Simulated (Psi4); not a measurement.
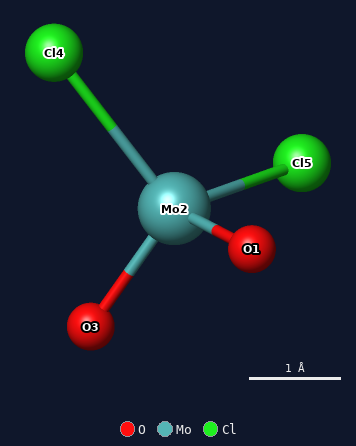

**Figure 1.** The input geometry (ball-and-stick view, seen at a tilt; atoms are numbered from 1 in the order of the input). Sticks mark near contacts.

**Energy and gradient calculation of MoCl$_{2}$O$_{2}$**

- system: MoCl$_{2}$O$_{2}$, SMILES O=[Mo](=O)(Cl)Cl
- method: HF/STO-3G, RHF (Psi4 1.11)

The geometry comes from this level: PBE0-D4/def2-TZVP.

Log
```
Psi4 1.11 release

gradient() will perform analytic gradient computation.

   => Loading Basis Set <=

    Name: STO-3G
    Role: ORBITAL
    Keyword: BASIS

         ---------------------------------------------------------
                                   SCF
                              RHF Reference
                        1 Threads,   2098 MiB Core
         ---------------------------------------------------------

  ==> Geometry <==

    Molecular point group: c1
    Full point group: C1

    Geometry (in Angstrom), charge = 0, multiplicity = 1:

       Center              X                  Y                   Z               Mass
    ------------   -----------------  -----------------  -----------------  -----------------
         O            0.271336173461    -0.294816759304     1.800898253116    15.994914619570
         MO           0.177936173461    -0.162646759304     0.145798253116    97.905404820000
         O            1.337576173461    -1.175456759304    -0.482701746884    15.994914619570
         CL          -1.849643826539    -0.821586759304    -0.546831746884    34.968852682000
         CL           0.615536173461     1.949473240696    -0.464321746884    34.968852682000

  Running in c1 symmetry.

  Rotational constants: A =      0.09191  B =      0.05664  C =      0.04593 [cm^-1]
  Rotational constants: A =   2755.52166  B =   1697.99687  C =   1376.90794 [MHz]
  Nuclear repulsion =  694.603325973381402

  Charge       = 0
  Multiplicity = 1
  Electrons    = 92
  Nalpha       = 46
  Nbeta        = 46

  ==> Algorithm <==

  SCF Algorithm Type is PK.
  DIIS enabled.
  MOM disabled.
  Fractional occupation disabled.
  Guess Type is SAD.
  Energy threshold   = 1.00e-09
  Density threshold  = 1.00e-08
  Integral threshold = 1.00e-12

  ==> Primary Basis <==

  Basis Set: STO-3G
    Blend: STO-3G
    Number of shells: 27
    Number of basis functions: 55
    Number of Cartesian functions: 57
    Spherical Harmonics?: true
    Max angular momentum: 2

  ==> Integral Setup <==

  Using in-core PK algorithm.
   Calculation information:
      Number of atoms:                   5
      Number of AO shells:              27
      Number of primitives:             81
      Number of atomic orbitals:        57
      Number of basis functions:        55

      Integral cutoff                 1.00e-12
      Number of threads:                 1

  Performing in-core PK
  Using 2373140 doubles for integral storage.
  We computed 47751 shell quartets total.
  Whereas there are 71631 unique shell quartets.

  ==> DiskJK: Disk-Based J/K Matrices <==

    J tasked:                  Yes
    K tasked:                  Yes
    wK tasked:                  No
    Memory [MiB]:             1573
    Schwarz Cutoff:          1E-12

  Minimum eigenvalue in the overlap matrix is 2.5582345614E-01.
  Reciprocal condition number of the overlap matrix is 1.2788656553E-01.
    Using symmetric orthogonalization.

  ==> Pre-Iterations <==

  SCF Guess: Superposition of Atomic Densities via on-the-fly atomic UHF (no occupation information).

   -------------------------
    Irrep   Nso     Nmo
   -------------------------
     A         55      55
   -------------------------
    Total      55      55
   -------------------------

  ==> Iterations <==

                        Total Energy        Delta E     RMS |[F,P]|

   @RHF iter SAD: -4990.39126599626070   -4.99039e+03   0.00000e+00
   @RHF iter   1: -4992.58037232006154   -2.18911e+00   1.53936e-02 DIIS/ADIIS
   @RHF iter   2: -4991.33630297904347    1.24407e+00   3.52887e-02 DIIS/ADIIS
   @RHF iter   3: -4993.03353272382265   -1.69723e+00   3.57099e-03 DIIS/ADIIS
   @RHF iter   4: -4993.05205766060408   -1.85249e-02   4.79124e-04 DIIS/ADIIS
   @RHF iter   5: -4993.05266082826074   -6.03168e-04   1.37652e-04 DIIS/ADIIS
   @RHF iter   6: -4993.05282421629727   -1.63388e-04   6.29156e-05 DIIS
   @RHF iter   7: -4993.05287583888457   -5.16226e-05   3.33061e-05 DIIS
   @RHF iter   8: -4993.05288536245553   -9.52357e-06   1.30287e-05 DIIS
   @RHF iter   9: -4993.05288768410810   -2.32165e-06   5.62137e-06 DIIS
   @RHF iter  10: -4993.05288784646109   -1.62353e-07   3.22945e-06 DIIS
   @RHF iter  11: -4993.05288790828672   -6.18256e-08   5.43415e-07 DIIS
   @RHF iter  12: -4993.05288791088697   -2.60025e-09   9.12303e-08 DIIS
   @RHF iter  13: -4993.05288791095973   -7.27596e-11   2.21402e-08 DIIS
   @RHF iter  14: -4993.05288791096700   -7.27596e-12   8.16244e-09 DIIS
  Energy and wave function converged.

  ==> Post-Iterations <==

    Orbital Energies [Eh]
    ---------------------

    Doubly Occupied:

       1A   -713.938222     2A   -103.681859     3A   -103.681845
       4A   -101.017690     5A    -94.313487     6A    -94.313224
       7A    -94.311840     8A    -20.353210     9A    -20.353091
      10A    -18.221511    11A    -15.471908    12A    -15.469920
      13A    -15.467443    14A    -10.369786    15A    -10.369622
      16A     -9.062482    17A     -9.058321    18A     -9.056561
      19A     -9.055287    20A     -9.055238    21A     -7.812564
      22A     -7.812459    23A     -7.808702    24A     -7.808635
      25A     -7.808512    26A     -7.808305    27A     -2.949187
      28A     -2.035079    29A     -2.017259    30A     -1.992881
      31A     -1.227582    32A     -1.221361    33A     -1.009692
      34A     -1.004306    35A     -0.575861    36A     -0.549786
      37A     -0.515102    38A     -0.511193    39A     -0.495876
      40A     -0.454421    41A     -0.436678    42A     -0.433263
      43A     -0.412213    44A     -0.404530    45A     -0.398345
      46A     -0.394879

    Virtual:

      47A      0.096635    48A      0.137057    49A      0.156048
      50A      0.207717    51A      0.232864    52A      0.377955
      53A      0.567533    54A      0.607546    55A      0.675951

    Final Occupation by Irrep:
              A
    DOCC [    46 ]
    NA   [    46 ]
    NB   [    46 ]

  @RHF Final Energy: -4993.05288791096700

   => Energetics <=

    Nuclear Repulsion Energy =            694.6033259733814020
    One-Electron Energy =               -8290.2699950905789592
    Two-Electron Energy =                2602.6137812062311241
    Total Energy =                      -4993.0528879109660920

Computation Completed

Properties will be evaluated at   0.000000,   0.000000,   0.000000 [a0]

Properties computed using the SCF density matrix

 Multipole Moments:

 ------------------------------------------------------------------------------------
     Multipole            Electronic (a.u.)      Nuclear  (a.u.)        Total (a.u.)
 ------------------------------------------------------------------------------------

 L = 1.  Multiply by 2.5417464519 to convert [e a0] to [Debye]
 Dipole X            :          1.5896840           -1.2003768            0.3893072
 Dipole Y            :         -1.4532816            1.0973982           -0.3558834
 Dipole Z            :          1.3026230           -0.9836227            0.3190003
 Magnitude           :                                                    0.6164205

 ------------------------------------------------------------------------------------

	total time  =          2 seconds =       0.03 minutes

         ------------------------------------------------------------
                                   SCF GRAD
         ------------------------------------------------------------

  ==> Geometry <==

    Molecular point group: c1
    Full point group: C1

    Geometry (in Angstrom), charge = 0, multiplicity = 1:

       Center              X                  Y                   Z               Mass
    ------------   -----------------  -----------------  -----------------  -----------------
         O            0.271336173461    -0.294816759304     1.800898253116    15.994914619570
         MO           0.177936173461    -0.162646759304     0.145798253116    97.905404820000
         O            1.337576173461    -1.175456759304    -0.482701746884    15.994914619570
         CL          -1.849643826539    -0.821586759304    -0.546831746884    34.968852682000
         CL           0.615536173461     1.949473240696    -0.464321746884    34.968852682000

  Nuclear repulsion =  694.603325973381402

  ==> Basis Set <==

  Basis Set: STO-3G
    Blend: STO-3G
    Number of shells: 27
    Number of basis functions: 55
    Number of Cartesian functions: 57
    Spherical Harmonics?: true
    Max angular momentum: 2

  ==> DirectJKGrad: Integral-Direct SCF Gradients <==

    Gradient:                    1
    J tasked:                  Yes
    K tasked:                  Yes
    wK tasked:                  No
    Integrals threads:           1
    Schwarz Cutoff:          1E-12

  -Total Gradient:
     Atom            X                  Y                   Z
    ------   -----------------  -----------------  -----------------
       1       -0.000749663785    -0.002240722279     0.098398840569
       2       -0.065971372346     0.060286181368    -0.054048305147
       3        0.066131654483    -0.057484810253    -0.044842711774
       4        0.001150911916     0.000692772795     0.000269146579
       5       -0.000561530110    -0.001253421768     0.000223029793

	total time  =          4 seconds =       0.07 minutes
```

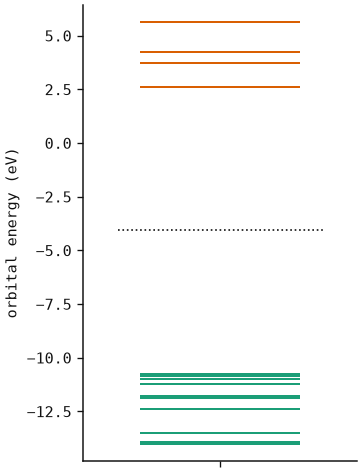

**Figure 2.** Orbital energies near the frontier; the dotted line parts filled from empty levels, and levels within 0.02 eV of each other stand side by side. Highest filled −10.75 eV, lowest empty 2.63 eV, 13.38 eV apart.

This output came from the following input.

The input (job.py)
```python
import psi4

psi4.set_memory('2200 MB')
psi4.set_num_threads(1)
psi4.set_output_file('cl2moo2.out', False)

molecule = psi4.geometry("""
0 1
O      0.160790    -0.193810     1.710330
Mo     0.067390    -0.061640     0.055230
O      1.227030    -1.074450    -0.573270
Cl    -1.960190    -0.720580    -0.637400
Cl     0.504990     2.050480    -0.554890
symmetry c1
""")

psi4.set_options({
    'basis': 'STO-3G',
    'reference': 'rhf',
    'puream': True,
    'e_convergence': 1e-09,
    'd_convergence': 1e-08,
    'scf_type': 'pk',
})

result = psi4.gradient("scf")
print('gradient / Eh bohr^-1')
print(result.np.round(6))
```

Run as:
```bash
python job.py
```

Summary

```csv
quantity,value
outcome,converged
total energy,−4993.052888 hartree
basis functions,55
largest force,5.371 eV/Å
HOMO,−10.75 eV
LUMO,2.63 eV
dipole moment,1.57 D
hardware,"1 thread of Intel Xeon @ 2.50GHz (Skylake/Cascade Lake), 189 GiB of memory available, shared host"
wall time,9.3 s
peak memory,0.2 GiB
```
